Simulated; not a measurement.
## What other settings do to the phonons of Ta(110) slab, 5 layers

Which inputs matter for the phonons of Ta(110) slab, 5 layers, and which break the run?

Calculated with an electronic-structure code; DFT PBE, scalar-relativistic, plane waves, PAW.

## 1. The starting structure

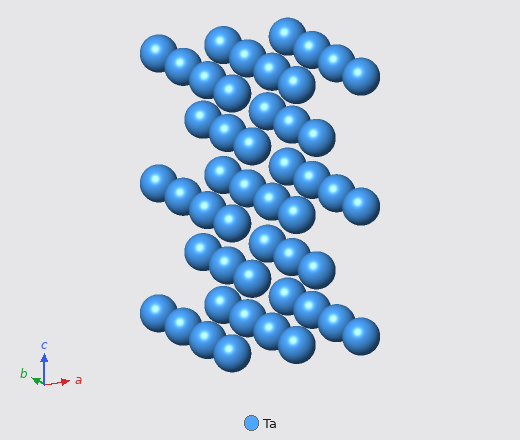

The cell as given, from a free direction (tantalum blue). 2×3×1 cells are drawn. Some periodic images of atoms are drawn too.

The cell holds 5 atoms: 5 Ta. Cell: a = 2.837 Å, b = 2.837 Å, c = 42.468 Å, α = 90.0°, β = 90.0°, γ = 70.7°. Vacuum lies along c.

## 2. Modes at Γ

The cell comes from relaxations at this level that are not shown. The zone centre is the only wavevector solved here; it holds the modes that light can see, as far as symmetry allows. No field response is asked, since the mesh shows no gap.

The input, input.yaml:

```yaml
crystal:
  lattice:
    - [1.642249864, 2.3137652959, 0.0]
    - [-1.642249864, 2.3137652959, 0.0]
    - [0.0, 0.0, 42.4675810856]
  atoms:
    - { symbol: Ta, position: [0.0, 0.0, 0.1536162062] }
    - { symbol: Ta, position: [0.5, 0.5, 0.2072277466] }
    - { symbol: Ta, position: [0.0, 0.0, 0.2629512846] }
    - { symbol: Ta, position: [0.5, 0.5, 0.3186748226] }
    - { symbol: Ta, position: [0.0, 0.0, 0.372286363] }
  periodic: [true, true, false]
kpoints:
  mp_grid: { grid: [16, 16, 1] }
hamiltonian:
  xc: pbe
scf:
  occupations: { method: methfessel_paxton, width: 0.2 }
output:
  eigenvalues: true
phonons:
  method: dfpt
```

Launch:

```sh
$ dft run input.yaml --threads 8 --pin off --max-ram 14336MiB --backend cpu --events-out ev --progress --plain --runs-dir out
```

Numbers of over 12 decimals in the logs are rounded to 6 here.

What it wrote:

```text
Warning: crystal.symmetry: narrowed to the stabiliser of the run's FFT grids — unitary ops 8 → 4. A phonons.method: dfpt run fills in the rows of the dynamical matrix that it does not solve by its symmetry operations, which is exact only for operations that map its FFT grids onto themselves: filled in by any other, the frequencies could depend on the order in which like atoms are typed, or, by more than the grids' own error, on where the crystal sits among the grids' points. Excluded: 4 operations. The run can therefore solve more perturbations, solve them on more k-points, or both, and cost more. [rest of the remark cut]
Engine: dft, aarch64-unknown-linux-gnu
Pseudopotentials: kind: paw
Pseudopotential: Ta, paw, valence charge 13, recommended cutoff 420 eV (normal), Ta.paw
Functional definition: PBE
  parameter kappa = 0.804
  parameter beta = 0.066725
  exchange = pbe_x(kappa = kappa, mu = beta*pi^2/3)
  correlation = pbe_c(beta = beta)
Crystal: 5 atoms, lattice volume = 322.735 Å³
Basis set: ecut = 420 eV, 6335 PW (Γ), exchange–correlation on 40×40×576 points (8 copies of the dense FFT grid, shifted against one another)
Bands: 39, of which v1, the nominal top of the filled ones, is band 33 counted from 1 (32 counted from 0)
Symmetry: 8 space group operations
k-points: 73 of 256 (irreducible under 4 space group operations)
Non-local potential: Ta, projectors of the file, l = 0: 3, l = 1: 2, l = 2: 2, l = 3: 1
PAW form: soft (Blöchl's): semilocal exchange-correlation on the pseudo side does not see the compensation charge
PAW one-centre angular grid: Ta, 590 points (default); XC on 64 Gauss nodes
Initial density: superposition of atomic densities (neutral atoms: chi_scale 0, normalization atom), corrected by the library's trained network
Initial wavefunctions: pseudopotential atomic-orbital guess
Functional: x = pbe(κ = 0.804, μ = 0.219515), c = pbe(β = 0.066725)
SCF iter   1: F=—  HF=-49659.061786 eV  |F-HF|=—  |Δ(HF+E_count)|=         —  Δρ=6.61e-3  dr2=4.67e0  ethr=1.77e-3  ⟨swp⟩=12.8  Hψ=19719  notcnv=0
preconditioner: auto → LDOS  [metal: Δε(μ)=0.006 eV  Ē_g=3.854 eV  σ=0.200 eV  W_gap=0.03  n_scr=28 (ndim 8)  ℏωp=10.3 eV  f_vac=0.673  D(μ)=7.13/eV (n_scr^D=26)  β→1.0]
SCF iter   2: F=—  HF=-49658.967269 eV  |F-HF|=—  |Δ(HF+E_count)|=   9.45e-2  S|Δr|=    0.00e0  Δρ=1.64e-3  dr2=4.78e-2  ethr=1.77e-3  ⟨swp⟩=2.2  Hψ=3597  notcnv=0  defer=2
SCF iter   3: F=—  HF=-49658.966699 eV  |F-HF|=—  |Δ(HF+E_count)|=   5.69e-4  S|Δr|=    0.00e0  Δρ=4.34e-4  dr2=4.99e-3  ethr=7.36e-5  ⟨swp⟩=3.0  Hψ=4690  notcnv=0  defer=2
SCF iter   4: F=—  HF=-49658.966816 eV  |F-HF|=—  |Δ(HF+E_count)|=   1.17e-4  S|Δr|=    0.00e0  Δρ=9.66e-5  dr2=2.21e-4  ethr=7.68e-6  ⟨swp⟩=3.3  Hψ=4931  notcnv=0  defer=2
SCF iter   5: F=—  HF=-49658.966829 eV  |F-HF|=—  |Δ(HF+E_count)|=   1.22e-5  S|Δr|=    0.00e0  Δρ=3.32e-5  dr2=7.97e-6  ethr=3.40e-7  ⟨swp⟩=4.2  Hψ=6557  notcnv=0  defer=2
SCF iter   6: F=—  HF=-49658.966827 eV  |F-HF|=—  |Δ(HF+E_count)|=   1.40e-6  S|Δr|=    0.00e0  Δρ=9.83e-6  dr2=4.43e-7  ethr=1.23e-8  ⟨swp⟩=4.1  Hψ=7560  notcnv=0  defer=2
SCF iter   7: F=—  HF=-49658.967052 eV  |F-HF|=—  |Δ(HF+E_count)|=   2.25e-4  S|Δr|=    0.00e0  Δρ=3.64e-6  dr2=7.27e-8  ethr=6.81e-10  ⟨swp⟩=3.7  Hψ=6909  notcnv=0  defer=1
SCF iter   8: F=—  HF=-49658.967052 eV  |F-HF|=—  |Δ(HF+E_count)|=   7.18e-8  S|Δr|=    0.00e0  Δρ=9.11e-7  dr2=6.83e-9  ethr=1.12e-10  ⟨swp⟩=3.7  Hψ=6255  notcnv=0  defer=1
SCF iter   9: F=—  HF=-49658.967052 eV  |F-HF|=—  |Δ(HF+E_count)|=   1.68e-8  S|Δr|=    0.00e0  Δρ=2.81e-7  dr2=3.73e-10  ethr=1.05e-11  ⟨swp⟩=3.9  Hψ=6386  notcnv=0  defer=1
SCF iter  10: F=—  HF=-49658.967052 eV  |F-HF|=—  |Δ(HF+E_count)|=  9.90e-10  S|Δr|=    0.00e0  Δρ=8.10e-8  dr2=6.72e-11  ethr=1.00e-12  ⟨swp⟩=3.5  Hψ=6120  notcnv=0  defer=1
SCF iter  11: F=—  HF=-49658.967052 eV  |F-HF|=—  |Δ(HF+E_count)|=  6.77e-10  S|Δr|=    0.00e0  Δρ=2.10e-8  dr2=1.03e-11  ethr=1.00e-12  ⟨swp⟩=1.8  Hψ=3209  notcnv=0  defer=1
SCF iter  12: F=-49658.967052 eV  HF=-49658.967052 eV  |F-HF|=3.78e-10  |Δ(HF+E_count)|=   1.46e-9  S|Δr|=    0.00e0  Δρ=6.81e-9  dr2=3.49e-13  ethr=1.00e-12  ⟨swp⟩=22.3  Hψ=23453  notcnv=0
SCF 1 converged in 12 iterations: F = -49658.967052 eV  dr2 = 3.49e-13
  greatest PAW one-centre occupation: 1.000 electrons in one spin orbital (limit 2), on the Ta atom at site 4 (counted from 0), in its partial waves of l = 0
DFPT response loops at Γ: preconditioner auto → none (partly filled bands, converged f_vac=0.673); β = 0.50; Broyden in place of MSR1
SCF converged after 12 iterations
Stability not checked: this state was not tested for a lower state beside it, because cold or Methfessel-Paxton smearing, or corrected tetrahedra, fill the levels in a way that the test cannot read (fill_not_monotonic; see scf.lower_state_search)
Free energy (F): -49658.967052 eV
Harris-Foulkes:  -49658.967052 eV  (|F-HF|=3.78e-10)
Internal energy: -49658.962958 eV  (E = F + TS)
E sigma→0 (E₀):  -49658.966029 eV
Entropy (-TS):   -0.004094 eV (-0.819 meV/atom)
Fermi energy:    -4.781451 eV
--- Per-component energies (eV) ---
  E_band       = -2044.012156
  E_kinetic    = 1827.061251
  E_local      = -343709.386230  (includes V_loc(G=0)·N_el)
  E_nonlocal   = 75.402316
  E_hartree    = 170672.227486
  E_xc         = -1089.813030
  E_vxc        = -1016.914878  (∫ρ·V_xc dr)
  E_paw        = -41983.133311  (= ΣΔE_a)
  E_vpaw       = -564.630144  (= ΣTr[D̂ρ^β])
  E_aug_tail   = 0.000747  (compensation charges beyond the density's cutoff)
  E_ewald      = 164548.677813
  E_smearing   = -0.004094  (= −TS)
  E_closure    = 0.000000  (closes the sum)
  Σ components = -49658.967052   (vs F -49658.967052, Δ=0.00e0)
--- Band table (eV; the first three rows and the last of 73) ---
  k-point 0: bands = [... 29 lower, -5.2033, -4.8496, -4.5169, -4.3860, -4.3607, -4.0574, -3.6859, -3.5072, ... 2 higher]
  k-point 1: bands = [... 29 lower, -5.2385, -4.8444, -4.5794, -4.4727, -4.3385, -4.1051, -3.7187, -3.6414, ... 2 higher]
  k-point 2: bands = [... 29 lower, -5.3589, -4.9237, -4.7211, -4.6578, -4.5131, -4.1454, -3.8979, -3.5792, ... 2 higher]
  k-point 72: bands = [... 29 lower, -5.2354, -4.8806, -3.5597, -2.9387, -2.9252, -2.5305, -2.2836, -1.6591, ... 2 higher]
--- Phonons (Γ-DFPT): 15 representative perturbations + reference, on 73 of 256 k-points (Σ response iterations 70) ---
  ASR residual: 1.660e-4 → 0.000e0 eV/Å²; symmetrization residual: 1.434e-4 eV/Å²
  The last average, over the group as it would stand without the narrowing to the FFT grids, took up to 2.432e-5 eV/Å² of the zone centre's force constants
  ASR residual per site (eV/Å²): 9.04e-5 4.13e-5 1.66e-4 4.86e-5 6.15e-5
  Γ frequencies (cm⁻¹): 0.00 0.00 0.00 23.55 33.30 56.54 58.53 71.03 84.84 92.04 109.27 109.91 136.29 138.99 144.73
  non-analytic LO–TO correction: not included (Born effective charges unavailable; polar crystals: no LO–TO splitting at Γ)
```

Wall time 7 min (8 threads of Arm Neoverse N1, shared host); peak memory 3 GiB; 53 min of CPU time.

Numbers from this step:

| Property | Result |
| --- | --- |
| gap on the k-mesh | 0 eV |
| sum-rule residual before enforcement | 1.66e-4 eV/Å² |
| point group | mmm |
| area per atom | 1.52 Å² |
| highest optical mode at the zone centre (no LO-TO term) | 144.7 cm⁻¹ |
| lowest optical zone-centre mode | 23.55 cm⁻¹ |

Patterns of degenerate modes are one choice out of their space. Modes at Γ:

```
mode  frequency (cm⁻¹)  symmetry
   1               0.0  acoustic
   2               0.0  acoustic
   3               0.0  acoustic
   4              23.6       B3g
   5              33.3       B2g
   6              56.5       B2u
   7              58.5        Ag
   8              71.0       B3u
   9              84.8       B3g
  10              92.0       B2u
  11             109.3       B1u
  12             109.9       B2g
  13             136.3        Ag
  14             139.0       B3u
  15             144.7       B1u
```

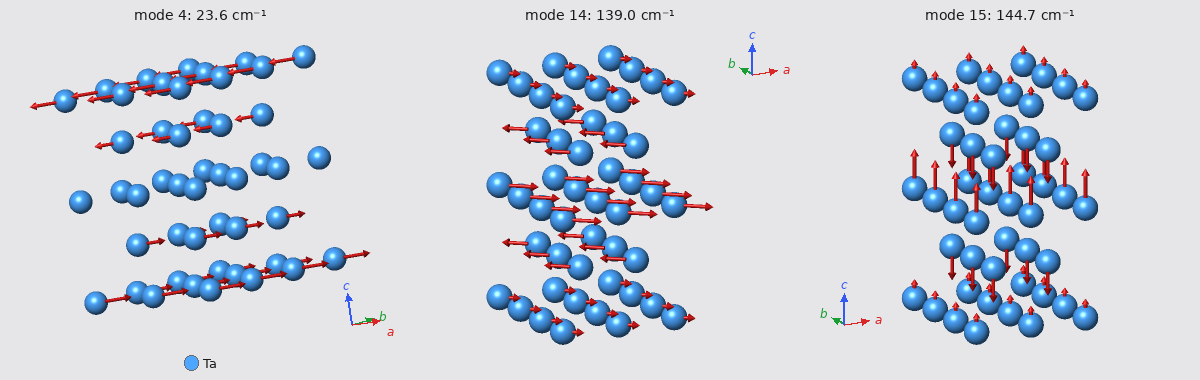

Displacement patterns of modes 4, 14 and 15 at Γ; arrows are exaggerated. 2×3×1 cells are drawn. Some periodic images of atoms are drawn too.

Before it was imposed, the acoustic sum rule was missed by 1.7e-4 eV/Å². Small misses are needed for a sound result but don't prove that mesh and cutoff are converged. The lowest optical mode is real, 23.6 cm⁻¹.

## 3. Test: finite displacements in the unit cell alone

The change under test: finite displacements in the unit cell alone. Against the base run the input also has a cap on SCF iterations.

input.yaml: that of step 2 with these lines changed.

```diff
@@ -18,2 +18,3 @@
   occupations: { method: methfessel_paxton, width: 0.2 }
+  max_iter: 60
 output:
@@ -21,2 +22,2 @@
 phonons:
-  method: dfpt
+  method: fd
```

What it wrote:

```text
Error: invalid value for `phonons.supercell`: required by the finite-displacement method on a deck with neither qmesh nor qpoints — the diagonal repeat sets the real-space truncation of the force constants; set supercell: [n1, n2, n3], or qmesh: [n1, n2, n3] to solve the wavevectors of that mesh each in its own smallest supercell, or method: dfpt for the supercell-free response
```

The job ended after 0.03 s (8 threads; peak memory 0.032 GiB).

The input was rejected at the start.

The program's message: “Error: invalid value for `phonons.supercell`: required by the finite-displacement method on a deck with neither qmesh nor qpoints — the diagonal repeat sets the real-space truncation of the force cons …”

The fault put into the input: finite displacements without a supercell.

## 4. Test: response accuracy low

The change under test: response accuracy low. The key sets when the response loops end. Against the base run the input also has a 2×2×1 q mesh.

input.yaml: that of step 3 with these lines changed.

```diff
@@ -18,3 +18,2 @@
   occupations: { method: methfessel_paxton, width: 0.2 }
-  max_iter: 60
 output:
@@ -22,2 +21,8 @@
 phonons:
-  method: fd
+  method: dfpt
+  qmesh: [2, 2, 1]
+  temperatures: { t_max: 1000, t_step: 50 }
+  qpath:
+    path: [[0.0, 0.0, 0.0], [0.5, 0.5, 0.0], [0.62405531, 0.37594469, 0.0]]
+    npoints: 10
+  response_accuracy: low
```

What it wrote:

```text
[...]
Crystal: 5 atoms, lattice volume = 322.735 Å³
Basis set: ecut = 420 eV, 6335 PW (Γ), exchange–correlation on 40×40×576 points (8 copies of the dense FFT grid, shifted against one another)
Bands: 39, of which v1, the nominal top of the filled ones, is band 33 counted from 1 (32 counted from 0)
[... 1 set-up line as in the run before ...]
k-points: 73 of 256 (irreducible under 4 space group operations)
[...]
SCF iter   1: F=—  HF=-49659.061786 eV  |F-HF|=—  |Δ(HF+E_count)|=         —  Δρ=6.61e-3  dr2=4.67e0  ethr=1.77e-3  ⟨swp⟩=12.8  Hψ=19719  notcnv=0
[...]
SCF iter  12: F=-49658.967052 eV  HF=-49658.967052 eV  |F-HF|=3.78e-10  |Δ(HF+E_count)|=   1.46e-9  S|Δr|=    0.00e0  Δρ=6.81e-9  dr2=3.49e-13  ethr=1.00e-12  ⟨swp⟩=22.3  Hψ=23453  notcnv=0
SCF 1 converged in 12 iterations: F = -49658.967052 eV  dr2 = 3.49e-13
[...]
phonons: the bands overlap, so this run is a metal and interpolates without the dipole-dipole term. If the crystal is really an insulator or semiconductor, its LO-TO splitting is missing
NSCF: frozen V_eff on 73 k-points
WARN: eigensolver did not converge (k=0): 1 band(s) unlocked after 3 eigensolves, warm-restarted (20 sweeps on the last) at ethr=1.67e-12 eV (storage-precision floor; scheduled 1.00e-12 eV) (lowest unlocked band 38, counted from 0; max residual 4.54e-5 eV among the unlocked bands, 4.54e-5 eV over every band; other slots of this pass that fall short are told together in one closing line; warning suppressed until the next SCF loop or pass starts)
WARN: eigensolver did not converge in 10 slots of this pass, the one above among them; of largest residual over every band (k=2): 1 band(s) unlocked (lowest unlocked band 38, counted from 0; max residual 2.68e-3 eV among the unlocked bands, 2.68e-3 eV over every band); of lowest unlocked band (k=0): band 38
[...]
DFPT response loops at q = (0, 0, 0) (fractional): preconditioner auto → none (partly filled bands, converged f_vac=0.673); β = 0.50; Broyden in place of MSR1
[...]
SCF converged after 12 iterations
[...]
Free energy (F): -49658.967052 eV
[...]
Internal energy: -49658.962958 eV  (E = F + TS)
E sigma→0 (E₀):  -49658.966029 eV
Entropy (-TS):   -0.004094 eV (-0.819 meV/atom)
Fermi energy:    -4.781451 eV
[...]
--- Band table (eV; the first three rows and the last of 73) ---
  k-point 0: bands = [... 29 lower, -5.2033, -4.8496, -4.5169, -4.3860, -4.3607, -4.0574, -3.6859, -3.5072, ... 2 higher]
  k-point 1: bands = [... 29 lower, -5.2385, -4.8444, -4.5794, -4.4727, -4.3385, -4.1051, -3.7187, -3.6414, ... 2 higher]
  k-point 2: bands = [... 29 lower, -5.3589, -4.9237, -4.7211, -4.6578, -4.5131, -4.1454, -3.8979, -3.5792, ... 2 higher]
  k-point 72: bands = [... 29 lower, -5.2354, -4.8806, -3.5597, -2.9387, -2.9252, -2.5305, -2.2836, -1.6591, ... 2 higher]
--- Phonons (Γ-DFPT): 15 representative perturbations + reference (Σ response iterations 61) ---
  ASR residual: 1.112e-3 → 0.000e0 eV/Å²; symmetrization residual: 7.514e-4 eV/Å²
[...]
ASR residual per site (eV/Å²): 6.73e-4 1.11e-3 5.35e-4 1.11e-3 8.36e-4
[...]
--- Phonons (arbitrary-q DFPT): 3 irreducible q on the 2×2×1 mesh ---
  q = [0.0000, 0.0000, 0.0000] (star 1, of the zone-centre solve; hermiticity 1.71e-4, symmetrization 7.30e-14, taken by the last average 1.36e-5): -0.00 0.00 0.00 23.54 33.30 56.54 58.54 71.02 84.83 92.03 109.27 109.90 136.29 138.98 144.73
  q = [0.0000, -0.5000, 0.0000] (star 2, 15 solved perturbations on 130 of 256 k-point pairs; hermiticity 3.86e-5, symmetrization 4.15e-7, taken by the last average 7.12e-6): 65.60 74.25 82.76 91.05 96.17 96.91 111.85 119.34 127.10 135.89 135.92 137.54 155.24 173.40 174.30
[...]
sum rule: each row above includes the acoustic sum rule's correction from the zone centre's row sums; it moved no ω² by more than (1.29 cm⁻¹)²
  mesh force constants: q→R imaginary residual 5.57e-18; ASR residual 1.112e-3 → 0.000e0 eV/Å²; symmetrization residual 4.441e-16 eV/Å²
  interpolated dispersion: 21 rows × 15 modes
  density of states and harmonic sums: on the 24×24×1 q-mesh, interpolated from the force constants of a 2×2×1 supercell (no non-analytic term)
  largest difference from the sums on the solved wave vectors: F 1.27e-1 eV, S 1.91e-4 and C_V 6.42e-5 eV/K
  zero-point energy: 0.107339 eV/cell   skipped modes (ω ≤ 0): 3   left out of the sums: 3.47e-4 of the cell's modes: C_V's classical limit lies that fraction below 3 k_B per atom; for a crystal, a wire or a layer, F and S can be off by more, and a phonons.interpolated_qmesh denser along its periods is the remedy for the sampling
```

The job ended after 21 min (8 threads; peak memory 4.1 GiB).

Numbers from this step:

| Quantity | Value |
| --- | --- |
| sum-rule residual before enforcement | 0.001112 eV/Å² |
| lowest frequency on the path | 0 cm⁻¹ |
| highest frequency on the path or at a solved wavevector | 182.3 cm⁻¹ |
| mean frequency | 115.5 cm⁻¹ |
| lowest optical zone-centre mode | 23.54 cm⁻¹ |
| lowest mode on the q mesh (acoustic modes at Γ apart) | 23.54 cm⁻¹ |

Frequencies (cm⁻¹) solved at each irreducible wavevector; negative means imaginary. Frequencies by wavevector, by row:

```
q in reciprocal lattice units  star  mode 1  mode 2  mode 3  mode 4  mode 13  mode 14  mode 15
                        0 0 0     1       0       0       0    23.5    136.3      139    144.7
                     0 -0.5 0     2    65.6    74.2    82.8      91    155.2    173.4    174.3
                  -0.5 -0.5 0     1    85.1      97   103.3   105.1    170.2    173.6    182.2
```

Patterns of degenerate modes are one choice out of their space. Modes at Γ:

```
mode  frequency (cm⁻¹)  symmetry
   1               0.0  acoustic
   2               0.0  acoustic
   3               0.0  acoustic
   4              23.5       B3g
   5              33.3       B2g
   6              56.5       B2u
   7              58.5        Ag
   8              71.0       B3u
   9              84.8       B3g
  10              92.0       B2u
  11             109.3       B1u
  12             109.9       B2g
  13             136.3        Ag
  14             139.0       B3u
  15             144.7       B1u
```

With response accuracy low the modes at Γ move by less than 0.1 cm⁻¹.

## 5. What came out

* highest optical mode at the zone centre (no LO-TO term), base: 145 cm⁻¹
* lowest optical zone-centre mode, base: 23.6 cm⁻¹
* highest optical mode at the zone centre (no LO-TO term), response accuracy low: 145 cm⁻¹
* lowest optical zone-centre mode, response accuracy low: 23.5 cm⁻¹

**Reading.** With finite displacements in the unit cell alone the run was refused at the start: finite displacements without a supercell. With response accuracy low the modes at Γ move by less than 0.1 cm⁻¹. With no gap, or one that is small against the smearing, the frequencies hang on the k mesh and the smearing, most of all near Kohn anomalies. In a sheet or slab the interpolated bending branch near Γ is rough, since the rotational sum rule isn't imposed. Spin-orbit coupling is left out, which can matter for the heavy elements here. The starting cell was built on a prototype and not taken from a measurement. These are harmonic frequencies at zero temperature: anharmonic shifts, linewidths and thermal expansion are left out.

[Logs are printed without paths, hosts, clocks, repeated set-up lines and the standing remarks that a program may print on its own settings, such as how far it seeks lower states.]

[Hosts, paths, dates, database ids (printed as entryN), source tags and the programs' standing remarks are cut or masked in the printed files.]
